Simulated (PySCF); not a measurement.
## Si2NH4O2F2: geometry relaxation

System: Si2NH4O2F2, multiplicity 2, SMILES [O]O[Si](F)(F)N[SiH3].
Method: PBE0-D3(BJ)/def2-SVP geometry optimisation, gas phase (PySCF 2.14.0).

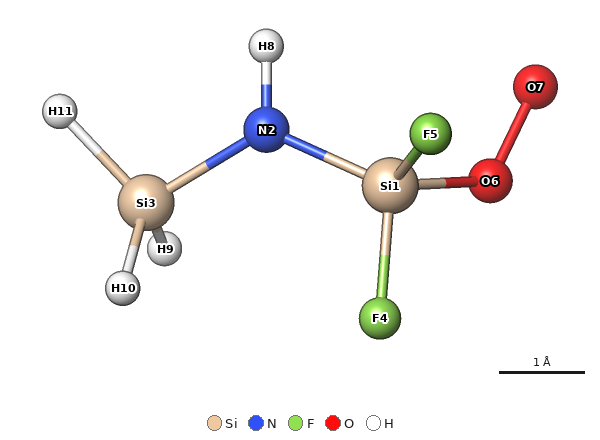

**Figure 1.** The structure as given in the input (ball-and-stick view, seen at a tilt; atoms are numbered from 1 in the order of the input).

Input
```
{"job": {"xc": "PBE0", "basis": "def2-SVP", "d3": "d3bj", "grid": 2, "kind": "geom", "shake": 0.01}, "charge": 0, "multiplicity": 2}
Si    -1.108777     0.550574    -0.288356
N      0.306293     0.212724     0.541383
Si     1.793070    -0.415710    -0.123827
F     -0.874828     0.547668    -1.860617
F     -1.643784     2.027421     0.062598
O     -2.280182    -0.580197    -0.141044
O     -2.889139    -0.890158     0.987865
H      0.237887     0.178286     1.542149
H      1.628859    -1.811885    -0.470555
H      2.132605     0.420326    -1.255612
H      2.730684    -0.267548     1.016314
```

The first line tells a small driver script what to run in PySCF; the rest is the geometry in Å.

Launch command:
```bash
OMP_NUM_THREADS=1 python <driver script> task.json out
```

Log
```
step   0  E = -985.19055543  max force = 0.038816
step   1  E = -985.20111816  max force = 0.005189
step   2  E = -985.20206484  max force = 0.004205
step   3  E = -985.20286473  max force = 0.004535
step   4  E = -985.20303108  max force = 0.003431
step   5  E = -985.20313487  max force = 0.001230
step   6  E = -985.20316609  max force = 0.000714
step   7  E = -985.20323426  max force = 0.000924
step   8  E = -985.20326577  max force = 0.000867
step   9  E = -985.20328993  max force = 0.000530
step  10  E = -985.20330766  max force = 0.000693
step  11  E = -985.20331651  max force = 0.000504
step  12  E = -985.20331979  max force = 0.000216
optimisation converged
```

Trajectory as extended XYZ (Å, eV, eV/Å), 13 frames, from step=0 to step=12
```
11
Properties=species:S:1:pos:R:3:forces:R:3 step=0 energy=-26808.40051
Si   -1.1088    0.5506   -0.2884    1.0723   1.9960   0.1087
N     0.3063    0.2127    0.5414   -0.2355  -0.0473  -0.3523
Si    1.7931   -0.4157   -0.1238   -0.1057   0.4170   0.9669
F    -0.8748    0.5477   -1.8606    0.2453  -0.1855  -0.3538
F    -1.6438    2.0274    0.0626   -0.2373  -0.3706   0.1374
O    -2.2802   -0.5802   -0.1410   -1.9038  -1.5365   0.0890
O    -2.8891   -0.8902    0.9879    0.4048   0.3416  -0.0873
H     0.2379    0.1783    1.5421   -0.0411   0.0197   0.6243
H     1.6289   -1.8119   -0.4706    0.1025  -0.8489  -0.3687
H     2.1326    0.4203   -1.2556    0.3686   0.2941  -0.7054
H     2.7307   -0.2676    1.0163    0.3301  -0.0797  -0.0589
11
Properties=species:S:1:pos:R:3:forces:R:3 step=1 energy=-26808.68793
Si   -1.1340    0.5503   -0.3097   -0.0420   0.2635  -0.1746
N     0.2800    0.1941    0.5228    0.0008  -0.1408   0.1147
Si    1.8093   -0.4135   -0.1116   -0.0873   0.1479   0.2668
F    -0.8517    0.5473   -1.8840    0.0676  -0.0838   0.0515
F    -1.7655    1.9671    0.0802   -0.0558  -0.0794   0.0893
O    -2.3822   -0.6067   -0.1497   -0.2099  -0.1285  -0.1818
O    -2.8144   -0.7026    1.0908    0.1894   0.1192   0.0961
H     0.1938    0.1389    1.5344   -0.0196   0.0361   0.0516
H     1.7071   -1.8312   -0.5254    0.0103  -0.2002  -0.1162
H     2.2152    0.4304   -1.2538    0.0911   0.0665  -0.1795
H     2.7751   -0.3025    1.0163    0.0554  -0.0004  -0.0179
11
Properties=species:S:1:pos:R:3:forces:R:3 step=2 energy=-26808.71369
Si   -1.1348    0.5535   -0.3220    0.0307   0.1532   0.0450
N     0.2640    0.1905    0.5392    0.0506  -0.1159  -0.0006
Si    1.7944   -0.4119   -0.1041   -0.0279   0.0473   0.0773
F    -0.8234    0.5366   -1.8899    0.0440  -0.0166   0.0513
F    -1.7816    1.9607    0.0756   -0.0205  -0.0406  -0.0036
O    -2.3839   -0.6024   -0.1583   -0.2151  -0.1312  -0.2162
O    -2.7496   -0.6803    1.1050    0.1430   0.0832   0.1253
H     0.1672    0.1365    1.5510   -0.0178   0.0310  -0.0229
H     1.6948   -1.8339   -0.5455   -0.0002   0.0009  -0.0275
H     2.2082    0.4383   -1.2527    0.0074  -0.0142  -0.0124
H     2.7774   -0.3159    1.0120    0.0058   0.0029  -0.0157
11
Properties=species:S:1:pos:R:3:forces:R:3 step=3 energy=-26808.73546
Si   -1.1515    0.5623   -0.3442    0.1737  -0.0620   0.2332
N     0.2349    0.1674    0.5292    0.0565  -0.0362  -0.0633
Si    1.7811   -0.4187   -0.0888   -0.0062  -0.0251  -0.1617
F    -0.8152    0.5392   -1.9048   -0.0042   0.0733  -0.0347
F    -1.7977    1.9617    0.0746    0.0054   0.0387  -0.0874
O    -2.4179   -0.5781   -0.1661   -0.1397  -0.0888  -0.1615
O    -2.5974   -0.6473    1.1400    0.0199   0.0155   0.1252
H     0.1181    0.1189    1.5390   -0.0159   0.0071  -0.0178
H     1.6993   -1.8380   -0.5687   -0.0094   0.1174   0.0627
H     2.2197    0.4386   -1.2321   -0.0449  -0.0439   0.0936
H     2.7593   -0.3344    1.0323   -0.0353   0.0039   0.0118
11
Properties=species:S:1:pos:R:3:forces:R:3 step=4 energy=-26808.73999
Si   -1.1481    0.5569   -0.3411    0.0774  -0.0450   0.1764
N     0.2332    0.1571    0.5352   -0.0101  -0.0181  -0.0417
Si    1.7763   -0.4188   -0.0919    0.0396  -0.0149  -0.0915
F    -0.8029    0.5388   -1.9002    0.0012   0.0430  -0.0394
F    -1.7887    1.9629    0.0639   -0.0032   0.0398  -0.0574
O    -2.4286   -0.5737   -0.1691   -0.0615  -0.0472  -0.0817
O    -2.5798   -0.6382    1.1430    0.0015   0.0123   0.0625
H     0.1147    0.1087    1.5447   -0.0017  -0.0040  -0.0240
H     1.6965   -1.8327   -0.5757   -0.0056   0.0548   0.0356
H     2.2075    0.4458   -1.2287   -0.0249  -0.0181   0.0524
H     2.7528   -0.3352    1.0302   -0.0127  -0.0026   0.0088
11
Properties=species:S:1:pos:R:3:forces:R:3 step=5 energy=-26808.74281
Si   -1.1504    0.5481   -0.3351   -0.0143   0.0019  -0.0032
N     0.2327    0.1370    0.5292   -0.0632  -0.0149   0.0222
Si    1.7824   -0.4190   -0.0966    0.0235   0.0195  -0.0010
F    -0.8075    0.5375   -1.8963    0.0043  -0.0060  -0.0224
F    -1.7759    1.9671    0.0513   -0.0021   0.0046   0.0019
O    -2.4505   -0.5659   -0.1650    0.0303   0.0082   0.0184
O    -2.5826   -0.6153    1.1525    0.0033   0.0141  -0.0140
H     0.1140    0.0835    1.5377    0.0119  -0.0158   0.0130
H     1.7147   -1.8260   -0.5876   -0.0008  -0.0196  -0.0048
H     2.2098    0.4617   -1.2168    0.0057   0.0121  -0.0093
H     2.7460   -0.3372    1.0368    0.0014  -0.0042  -0.0007
11
Properties=species:S:1:pos:R:3:forces:R:3 step=6 energy=-26808.74366
Si   -1.1486    0.5430   -0.3352   -0.0367   0.0160  -0.0121
N     0.2291    0.1268    0.5343   -0.0355  -0.0168   0.0113
Si    1.7814   -0.4166   -0.0976    0.0160   0.0208   0.0217
F    -0.7997    0.5259   -1.8958    0.0040  -0.0097  -0.0024
F    -1.7695    1.9673    0.0396    0.0015   0.0016  -0.0013
O    -2.4550   -0.5635   -0.1623    0.0319   0.0096   0.0285
O    -2.5818   -0.5950    1.1568   -0.0055   0.0072  -0.0215
H     0.1097    0.0675    1.5424    0.0082  -0.0148   0.0006
H     1.7185   -1.8191   -0.6011    0.0008  -0.0217  -0.0104
H     2.2048    0.4778   -1.2080    0.0095   0.0116  -0.0138
H     2.7438   -0.3426    1.0373    0.0058  -0.0040  -0.0008
11
Properties=species:S:1:pos:R:3:forces:R:3 step=7 energy=-26808.74551
Si   -1.1473    0.5276   -0.3368   -0.0475   0.0304  -0.0399
N     0.2189    0.0941    0.5411    0.0326  -0.0197  -0.0029
Si    1.7842   -0.4084   -0.0977   -0.0177   0.0165   0.0426
F    -0.7873    0.4856   -1.8959   -0.0002  -0.0086   0.0284
F    -1.7485    1.9692    0.0039    0.0109  -0.0097  -0.0062
O    -2.4718   -0.5544   -0.1498    0.0175   0.0142   0.0360
O    -2.5952   -0.5288    1.1706   -0.0129  -0.0114  -0.0228
H     0.0964    0.0139    1.5474   -0.0037  -0.0068  -0.0103
H     1.7419   -1.7959   -0.6442    0.0032  -0.0076  -0.0145
H     2.2037    0.5285   -1.1744    0.0112   0.0025  -0.0109
H     2.7376   -0.3599    1.0461    0.0067   0.0000   0.0005
11
Properties=species:S:1:pos:R:3:forces:R:3 step=8 energy=-26808.74637
Si   -1.1484    0.5192   -0.3406   -0.0195   0.0140  -0.0414
N     0.2125    0.0743    0.5403    0.0446  -0.0137  -0.0032
Si    1.7879   -0.4029   -0.0944   -0.0245   0.0082   0.0272
F    -0.7857    0.4593   -1.8986   -0.0029  -0.0029   0.0245
F    -1.7337    1.9716   -0.0189    0.0087  -0.0069  -0.0043
O    -2.4838   -0.5464   -0.1410    0.0047   0.0164   0.0277
O    -2.6066   -0.4921    1.1786   -0.0117  -0.0183  -0.0131
H     0.0860   -0.0193    1.5449   -0.0097  -0.0007  -0.0077
H     1.7614   -1.7797   -0.6700    0.0023   0.0048  -0.0086
H     2.2116    0.5587   -1.1484    0.0062  -0.0027  -0.0027
H     2.7315   -0.3711    1.0583    0.0019   0.0019   0.0016
11
Properties=species:S:1:pos:R:3:forces:R:3 step=9 energy=-26808.74703
Si   -1.1497    0.5142   -0.3467    0.0164  -0.0089  -0.0273
N     0.2078    0.0611    0.5366    0.0249  -0.0041   0.0001
Si    1.7917   -0.3984   -0.0886   -0.0122   0.0010   0.0018
F    -0.7880    0.4398   -1.9041   -0.0038   0.0015   0.0092
F    -1.7206    1.9744   -0.0370    0.0008   0.0020  -0.0002
O    -2.4931   -0.5385   -0.1351   -0.0052   0.0150   0.0137
O    -2.6176   -0.4735    1.1835   -0.0062  -0.0172  -0.0025
H     0.0753   -0.0422    1.5394   -0.0117   0.0027  -0.0015
H     1.7789   -1.7659   -0.6873    0.0001   0.0103  -0.0002
H     2.2239    0.5803   -1.1242   -0.0005  -0.0039   0.0050
H     2.7240   -0.3796    1.0737   -0.0027   0.0015   0.0021
11
Properties=species:S:1:pos:R:3:forces:R:3 step=10 energy=-26808.74751
Si   -1.1498    0.5112   -0.3549    0.0357  -0.0215  -0.0049
N     0.2039    0.0525    0.5322   -0.0037   0.0041   0.0023
Si    1.7949   -0.3947   -0.0808    0.0068  -0.0027  -0.0163
F    -0.7907    0.4257   -1.9117   -0.0027   0.0033  -0.0056
F    -1.7085    1.9775   -0.0523   -0.0062   0.0090   0.0018
O    -2.5001   -0.5300   -0.1332   -0.0096   0.0097   0.0020
O    -2.6256   -0.4697    1.1850   -0.0004  -0.0105   0.0015
H     0.0631   -0.0572    1.5332   -0.0090   0.0026   0.0035
H     1.7937   -1.7540   -0.6979   -0.0017   0.0076   0.0058
H     2.2370    0.5964   -1.1008   -0.0047  -0.0013   0.0080
H     2.7149   -0.3861    1.0914   -0.0044  -0.0003   0.0017
11
Properties=species:S:1:pos:R:3:forces:R:3 step=11 energy=-26808.74775
Si   -1.1485    0.5097   -0.3618    0.0259  -0.0156   0.0077
N     0.2009    0.0476    0.5301   -0.0158   0.0061   0.0022
Si    1.7968   -0.3921   -0.0740    0.0133  -0.0026  -0.0147
F    -0.7903    0.4181   -1.9182   -0.0002   0.0023  -0.0092
F    -1.7001    1.9796   -0.0633   -0.0067   0.0075   0.0018
O    -2.5043   -0.5235   -0.1354   -0.0070   0.0038  -0.0022
O    -2.6294   -0.4736    1.1830    0.0021  -0.0038  -0.0009
H     0.0525   -0.0653    1.5296   -0.0037   0.0004   0.0034
H     1.8027   -1.7461   -0.7019   -0.0014   0.0016   0.0054
H     2.2448    0.6071   -1.0832   -0.0038   0.0017   0.0055
H     2.7076   -0.3902    1.1054   -0.0027  -0.0014   0.0011
11
Properties=species:S:1:pos:R:3:forces:R:3 step=12 energy=-26808.74784
Si   -1.1469    0.5090   -0.3661    0.0066  -0.0034   0.0079
N     0.1988    0.0454    0.5300   -0.0111   0.0041   0.0007
Si    1.7977   -0.3906   -0.0691    0.0077  -0.0012  -0.0054
F    -0.7872    0.4159   -1.9220    0.0018   0.0013  -0.0052
F    -1.6964    1.9805   -0.0696   -0.0032   0.0017   0.0011
O    -2.5061   -0.5200   -0.1402   -0.0017  -0.0006  -0.0034
O    -2.6307   -0.4788    1.1783    0.0014   0.0001  -0.0025
H     0.0453   -0.0690    1.5287    0.0003  -0.0017   0.0014
H     1.8070   -1.7422   -0.7014   -0.0001  -0.0014   0.0023
H     2.2479    0.6132   -1.0725   -0.0011   0.0022   0.0021
H     2.7034   -0.3920    1.1141   -0.0006  -0.0010   0.0009
```

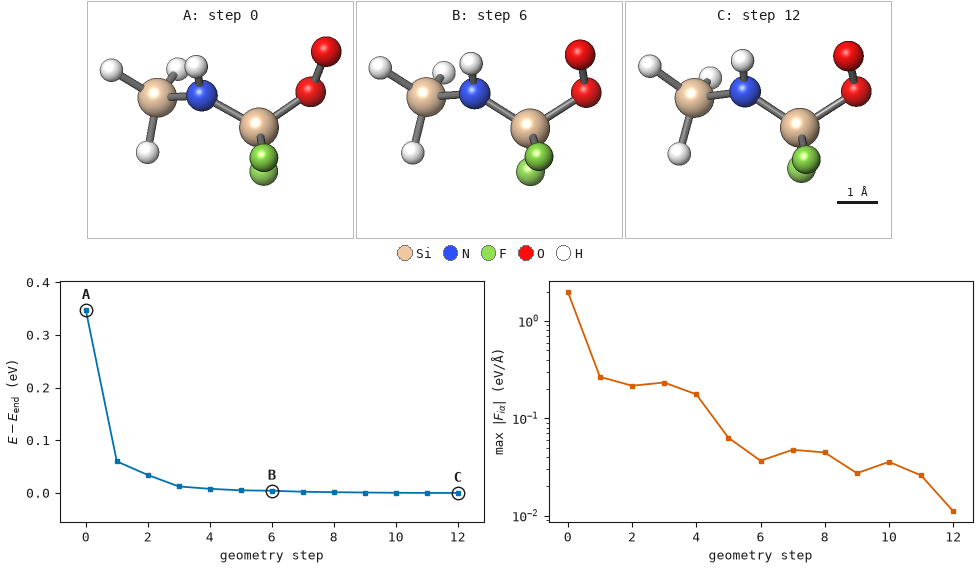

**Figure 2.** Frames of the relaxation (ball-and-stick view, seen at a tilt) above the curves, on which the letters mark them (steps are counted from 0).

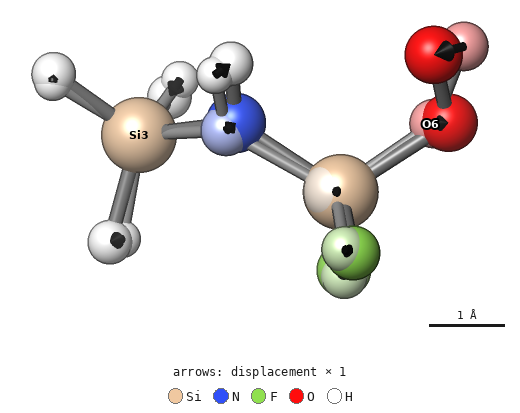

**Figure 3.** Start (faint) and end (solid) with the displacements as black arrows, at true length (ball-and-stick view, seen at a tilt). The two geometries are laid on each other by the best rigid fit. The energy falls by 0.347 eV in 12 geometry steps. Largest force component: 2 eV/Å at the start, 0.011 eV/Å at the end. O7 moves most after the best rigid fit: 0.54 Å. By element the largest moves are O 0.54 Å, H 0.31 Å, N 0.19 Å, F 0.18 Å, Si 0.10 Å. Among the contacts that change: Si1–O6 1.635 → 1.720 Å, Si3–H10 1.447 → 1.489 Å, N2–Si3 1.746 → 1.762 Å, N2–H8 1.004 → 1.017 Å. Among the angles that change: Si1–O6–O7 124.8° → 100.7°, F5–Si1–O6 112.1° → 104.8°, F4–Si1–O6 101.1° → 105.7°. (Atoms are counted from 1 in the order of the input.)

Key numbers

```tsv
quantity	value
outcome	converged
total energy	−985.203320 hartree
⟨S²⟩	0.753
dipole moment	2.59 D
point group	C1
hardware	1 CPU thread, shared host
wall time	4.5 min
peak memory	0.68 GiB
```

Hardware used: one thread of Arm Neoverse V1. The machine was shared with other jobs.
